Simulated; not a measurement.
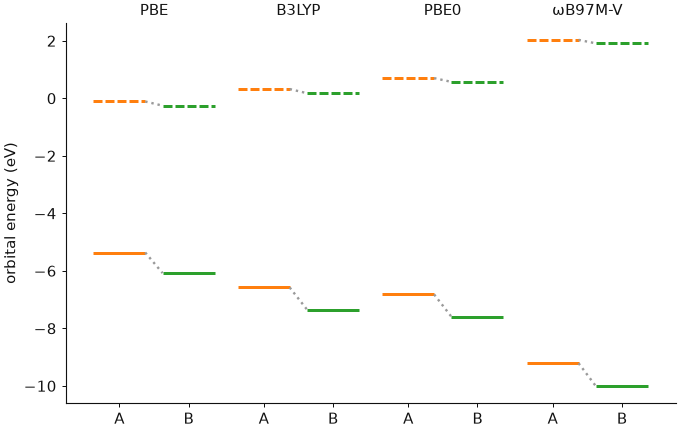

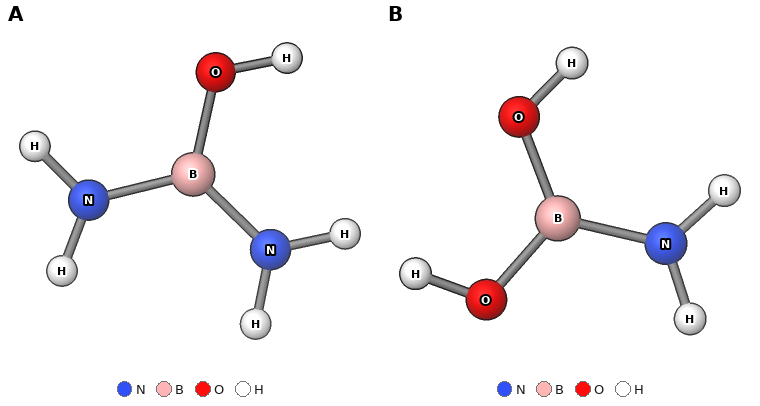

One change: A, BN₂H₅O (SMILES NB(N)O), becomes B, BNH₄O₂ (SMILES NB(O)O). NH₂ on B is replaced by OH. HOMO (solid) and LUMO (dashed) computed in def2-TZVPP at PBE0-D4/def2-TZVP geometries, both minima by their frequencies, gas phase. Empty levels above zero depend strongly on the basis.

Q: What does the change do to HOMO and LUMO?

A: PBE: the HOMO falls by 0.71 eV, the LUMO falls by 0.14 eV, and the separation goes from 5.25 to 5.82 eV. B3LYP: the HOMO falls by 0.77 eV, the LUMO falls by 0.14 eV, and the separation goes from 6.90 to 7.52 eV. PBE0: the HOMO falls by 0.78 eV, the LUMO falls by 0.13 eV, and the separation goes from 7.52 to 8.17 eV. ωB97M-V: the HOMO falls by 0.80 eV, the LUMO falls by 0.12 eV, and the separation goes from 11.24 to 11.92 eV.

Q: Do the functionals agree on the effect?

A: They agree on the direction for both levels; the HOMO shift lies between −0.80 and −0.71 eV and the LUMO shift between −0.14 and −0.12 eV, while the separations themselves differ by up to 6.1 eV between functionals.
